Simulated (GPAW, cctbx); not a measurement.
# Convergence of structure factors with the cutoff: Cu₂O

Cu₂O in the cubic space group Pn3̄m; a = 4.327 Å. Three structure factors of the conventional cell, by PBE in GPAW, with cutoffs from 300 eV to 750 eV on a 5 × 5 × 5 mesh. The geometry is the one relaxed with PBE.

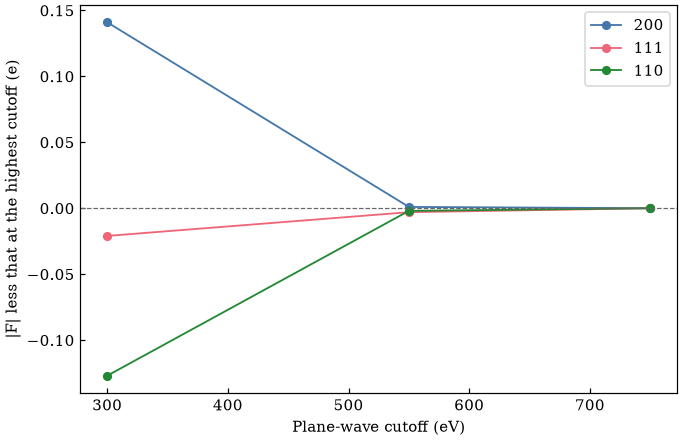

At 300 eV the worst of the three is off by 0.141 e from the last run. From 550 eV on, all three stay within 0.005 e of it. Bonding changes these structure factors by 0.86, 0.46 and 0.42 e.

Values given without a source come from calculations.

Measured cost of the runs behind these results (Cu2O), on shared hosts:

| program | run | level | atoms | k-mesh | cutoff | hardware | runs | wall time |
| --- | --- | --- | --- | --- | --- | --- | --- | --- |
| GPAW | SCF and density | PBE | 6 | 5×5×5 | 550 eV | 8 MPI ranks of Arm Neoverse N1 | 1 | 24 s |
| cctbx | structure factors | – | – | – | – | 1 thread of Arm Neoverse N1 | 3 | 0.48 to 0.67 s each |
| GPAW | SCF and density | PBE | 6 | 5×5×5 | 300 eV | 8 MPI ranks of Arm Neoverse N1 | 1 | 12 s |
| GPAW | SCF and density | PBE | 6 | 5×5×5 | 750 eV | 8 MPI ranks of Arm Neoverse N1 | 1 | 29 s |

Each time is that of one step. Some steps read the files of earlier runs, which need not all be listed here.
